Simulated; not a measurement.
**YbS: density, localisation and related maps**

```
Yb S
1.0
     0.00000   -2.74445   -2.74445
     0.00000    2.74445   -2.74445
     5.48890    0.00000    0.00000
Yb S
2 2
Direct
  0.50000 0.50000 0.00714
  0.00000 0.00000 0.50714
  0.50000 0.50000 0.46148
  0.00000 0.00000 0.96148
```

Space group I4mm; a generated structure, not necessarily the stable one; built by placing these elements on a known structure type; changed on purpose from its base cell (mode 4 frozen in at -0.215 Å, equal normal strain along x, y and z -0.0167); not relaxed (largest force 1.7 eV/Å); computed pressure about 6 GPa in this cell; computed without spin polarisation; no Hubbard U on the f states and no spin–orbit coupling.

The calculation used an electronic-structure code, DFT PBE, scalar-relativistic, plane waves, PAW.

In a PAW calculation such maps are meaningful between the atoms, not at the nuclei.

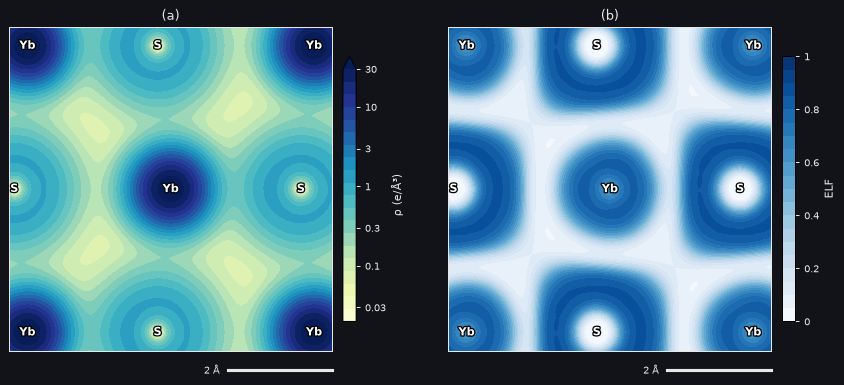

Figure 1. (a) valence electron density; (b) ELF on the (110) plane of the conventional cell.

Q: Describe what can be read from this map.

A: The section cuts through Yb and S sites. Yb–S (2.49 Å): the density is about 0.45 e/Å³ at the midpoint; the ELF peaks at about 0.85 in the valence shell of S, 0.8 Å from its nucleus, and is about 0.25 at the midpoint; no localised pair shows between them. Yb–S (2.76 Å): ρ is about 0.26 e/Å³ halfway; the ELF peaks at about 0.85 in the valence shell of S, 0.8 Å from its nucleus, and is about 0.20 at the midpoint: no localised pair shows between them. Between the atoms the lowest density in this plane is 0.08 e/Å³. The features right at Yb lie inside the PAW spheres, where the map follows smoothed inner orbitals and isn't to be read closely.

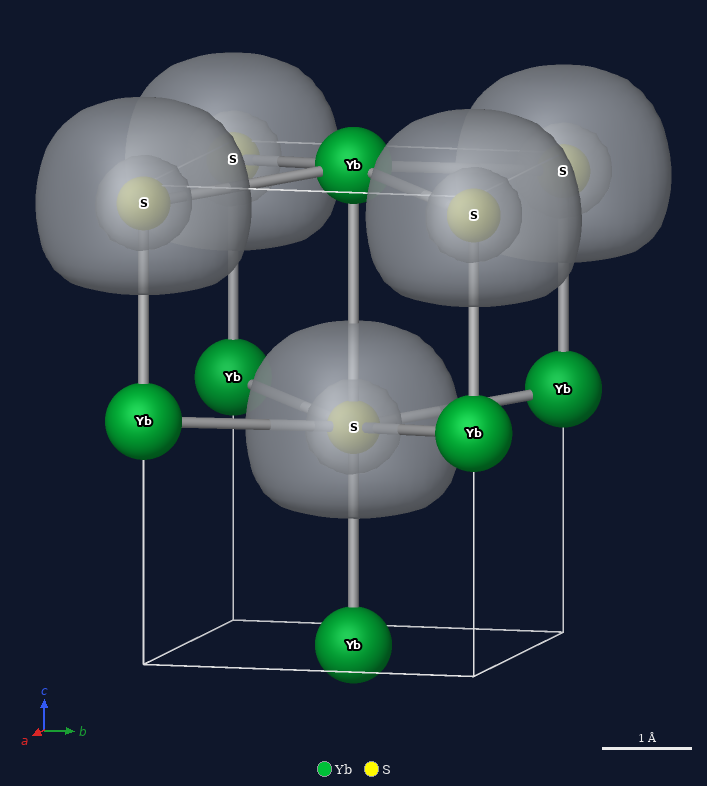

Figure 2. Isosurface of the ELF at 0.7 (grey), seen slightly off an axis. Only the valence region is drawn (cores and ρ < 0.01 e/Å³ removed). Sticks mark near contacts.

Q: Describe the localisation domains.

A: The surface consists of two regions wrapped around S (the valence shell of each), counted in one cell of 4 atoms. Any copies at cell faces, edges or corners count once.

Q: Does the calculation give a band gap?

A: It is metallic or semimetallic at this level of theory: no gap opens; semilocal functionals without U, or without the true magnetic order, often close the gap of such compounds.

Cost: the PBE single point behind this (2 atoms in its input) needed 16 s on 2 threads of Arm Neoverse V2, with a peak memory of 0.48 GiB. The command was `dft run input.yaml --threads 2 --pin off --max-ram 5120MiB --backend cpu --events-out ev --progress --plain --runs-dir out`. The host was shared, and the program was a development build.
